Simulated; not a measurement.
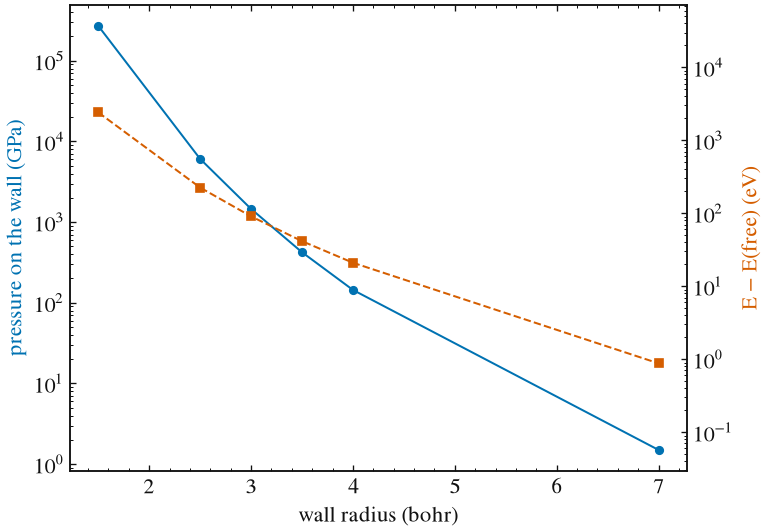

A free Fm atom in the configuration [Rn] 5f12 7s2. It is put inside a hard spherical wall of varying radius. Computed with the in-house radial solver: scalar-relativistic Kohn-Sham, PBE, spin-unpolarised, spherical densities, finite nucleus. The plot shows the pressure on the wall (left axis) and the energy above the free species (right axis).

**Read the pressure and the energy cost of confinement.**

The pressure grows from 1.5 GPa at 7 bohr through 420 GPa at 3.5 bohr to 270000 GPa at 1.5 bohr, and the energy above the free species from 0.876 eV through 41.5 eV to 2415 eV. The pressure is −dE/dV with V = 4πR³/3.

Timing: 8 timed runs behind this took 0.21 to 0.26 s of wall time each (median 0.23 s), on one thread (processor not recorded).
